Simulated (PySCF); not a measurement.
# doublet C2H5O at 4 levels

Wanted: a comparison of 4 runs (UHF/STO-3G, UHF/3-21G, UB3LYP/6-31G*, USCS-MP2/def2-SVPD) of doublet C2H5O. The job is set up through a Python script.

Program for the calculation: PySCF 2.14.0.

3 further runs of the same task are left out: 3 set aside as unsound or not needed.

**1. The system as given**

The species is C2H5O (8 atoms), meant as a doublet with charge 0. SMILES of the parent species: `CC[O-]`. Geometry: relaxed at PBE0-D4/def2-TZVPD. That shape belongs to the parent species and isn't relaxed for this state.

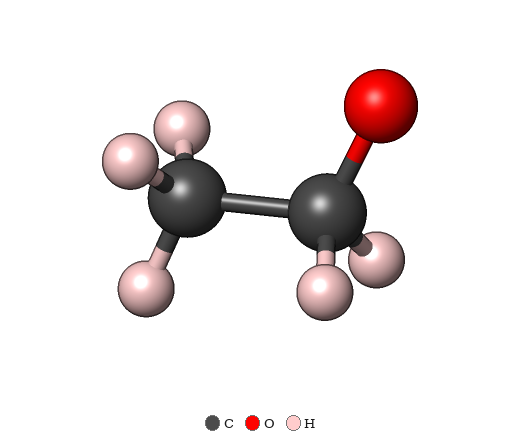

The structure, seen from a chosen angle (carbon dark grey, oxygen red, hydrogen pink).

**2. A single-point energy at UHF/STO-3G (run 1)**

The input, job.py:

```python
from pyscf import gto, scf

molecule = gto.Mole()
molecule.atom = '''
C   -0.440680   0.576090  -0.258010
C    0.455590  -0.573780   0.261950
O    1.696460  -0.210870   0.553250
H   -1.463760   0.234370  -0.488810
H    0.003400   1.006710  -1.163790
H   -0.492690   1.370710   0.496300
H    0.369470  -1.383990  -0.532330
H   -0.127780  -1.019260   1.131420
'''
molecule.basis = 'sto-3g'
molecule.spin = 1
molecule.max_memory = 1860
molecule.verbose = 3
molecule.charge = 0
molecule.build()

mf = scf.UHF(molecule)
mf.conv_tol = 1e-10
mf.kernel()
if not mf.converged:
    mf = mf.newton().run(mf.mo_coeff, mf.mo_occ)

etot = mf.e_tot
print('E = %.10f Eh' % etot)
```

Command:

```sh
$ OMP_NUM_THREADS=1 python job.py
```

Standard output:

```text
converged SCF energy = -151.52443028855  <S^2> = 0.75593123  2S+1 = 2.0059225
E = -151.5244302886 Eh
```

Run time: 0.73 s. Hardware: 1 thread of Arm Neoverse V1, shared host; peak memory 0.099 GiB.

**3. A single-point energy at UHF/3-21G (run 2)**

The input, calc.py:

```python
from pyscf import gto

system = gto.M(
    atom='''
C   -0.440680   0.576090  -0.258010
C    0.455590  -0.573780   0.261950
O    1.696460  -0.210870   0.553250
H   -1.463760   0.234370  -0.488810
H    0.003400   1.006710  -1.163790
H   -0.492690   1.370710   0.496300
H    0.369470  -1.383990  -0.532330
H   -0.127780  -1.019260   1.131420
''',
    basis='3-21g',
    spin=1,
    charge=0,
    verbose=3,
    max_memory=1860,
)

calc0 = system.UHF()
calc0.conv_tol = 1e-10
calc0.kernel()
if not calc0.converged:
    calc0 = calc0.newton().run(calc0.mo_coeff, calc0.mo_occ)

e_tot = calc0.e_tot
print(f'total energy: {e_tot:.8f} hartree')
```

Command:

```sh
$ OMP_NUM_THREADS=1 python calc.py
```

Standard output:

```text
converged SCF energy = -152.600378109869  <S^2> = 0.75877537  2S+1 = 2.0087562
total energy: -152.60037811 hartree
```

It took 0.95 s on 1 thread of Arm Neoverse V1, shared host; peak memory 0.12 GiB.

**4. A single-point energy at UB3LYP/6-31G(d) (spherical functions) (run 3)**

The input, job.py:

```python
from pyscf import gto, dft

molecule = gto.Mole()
molecule.atom = [
    ('C', (-0.440680, 0.576090, -0.258010)),
    ('C', (0.455590, -0.573780, 0.261950)),
    ('O', (1.696460, -0.210870, 0.553250)),
    ('H', (-1.463760, 0.234370, -0.488810)),
    ('H', (0.003400, 1.006710, -1.163790)),
    ('H', (-0.492690, 1.370710, 0.496300)),
    ('H', (0.369470, -1.383990, -0.532330)),
    ('H', (-0.127780, -1.019260, 1.131420)),
]
molecule.max_memory = 1860
molecule.verbose = 4
molecule.basis = '6-31g*'
molecule.spin = 1
molecule.build()

mf = dft.UKS(molecule)
mf.xc = 'b3lyp'
mf.grids.level = 5
mf.conv_tol = 1e-10
mf.kernel()
if not mf.converged:
    mf = mf.newton().run(mf.mo_coeff, mf.mo_occ)

e_final = mf.e_tot
print('Final energy', e_final)
```

Command:

```sh
$ OMP_NUM_THREADS=1 python job.py
```

Standard output:

```text
PySCF version 2.14.0

[... 106 lines left out ...]
converged SCF energy = -154.361139960621  <S^2> = 0.75382129  2S+1 = 2.0038176
Final energy -154.3611399606214
```

Wall time 16 s (1 thread of Arm Neoverse V1, shared host); peak memory 0.3 GiB.

**5. A single-point energy at USCS-MP2/def2-SVPD (run 4)**

The input, input.xyz:

```xyz
8

C     -0.440680     0.576090    -0.258010
C      0.455590    -0.573780     0.261950
O      1.696460    -0.210870     0.553250
H     -1.463760     0.234370    -0.488810
H      0.003400     1.006710    -1.163790
H     -0.492690     1.370710     0.496300
H      0.369470    -1.383990    -0.532330
H     -0.127780    -1.019260     1.131420
```

The input, input.py:

```python
from pyscf import gto, scf, mp

system = gto.Mole()
system.atom = 'input.xyz'
system.verbose = 3
system.max_memory = 1860
system.charge = 0
system.basis = 'def2-svpd'
system.spin = 1
system.build()

mf = scf.UHF(system)
mf.conv_tol = 1e-10
mf.kernel()
if not mf.converged:
    mf = mf.newton().run(mf.mo_coeff, mf.mo_occ)

pt = mp.MP2(mf, frozen=3).run()
e_final = mf.e_tot + 1.2 * pt.e_corr_os + pt.e_corr_ss / 3
print('E = %.10f Eh' % e_final)
```

Command:

```sh
$ OMP_NUM_THREADS=1 python input.py
```

Standard output:

```text
converged SCF energy = -153.343889369875  <S^2> = 0.7619886  2S+1 = 2.0119529
E(UMP2) = -153.79411599497  E_corr = -0.450226625095214
E(SCS-UMP2) = -153.793138683133  E_corr = -0.449249313257931
E = -153.7931386831 Eh
```

It took 5.4 s on 1 thread of Arm Neoverse V1, shared host; peak memory 0.27 GiB.

**6. The series**

```tsv
run	level	integration grid	frozen core orbitals	energy (Eh)	dipole moment (D) of the reference	HOMO energy (eV)	LUMO energy (eV)	wall time
1	UHF/STO-3G	–	–	-151.524430	1.25	-8.93	8.42	0.73 s
2	UHF/3-21G	–	–	-152.600378	1.99	-11.20	3.38	0.95 s
3	UB3LYP/6-31G* (spherical functions)	5	–	-154.361140	1.88	-6.97	-3.89	16 s
4	USCS-MP2/def2-SVPD	–	3	-153.793139	1.86	-11.71	1.96	5.4 s
```

**7. Results**

| quantity | value |
| --- | --- |
| run 4: total energy | -153.79314 Eh |
| run 4: dipole moment (Hartree–Fock density) | 1.86 D |
| run 4: HOMO energy (Hartree–Fock orbitals) (highest over α and β) | -11.71 eV |
| run 4: LUMO energy (Hartree–Fock orbitals) (lowest over α and β) | 1.96 eV |
| run 4: correlation energy (3 core orbitals frozen) | -449.2 mEh |
| run 4: ⟨S²⟩ of the reference determinant | 0.762 |

**Reading.** Over runs 1, 2, 3 the dipole moment (its size) runs from 1.25 D (UHF/STO-3G) to 1.99 D (UHF/3-21G). In run 1 the basis is minimal, so the values are rough. All runs together took 23 s, the longest 16 s.
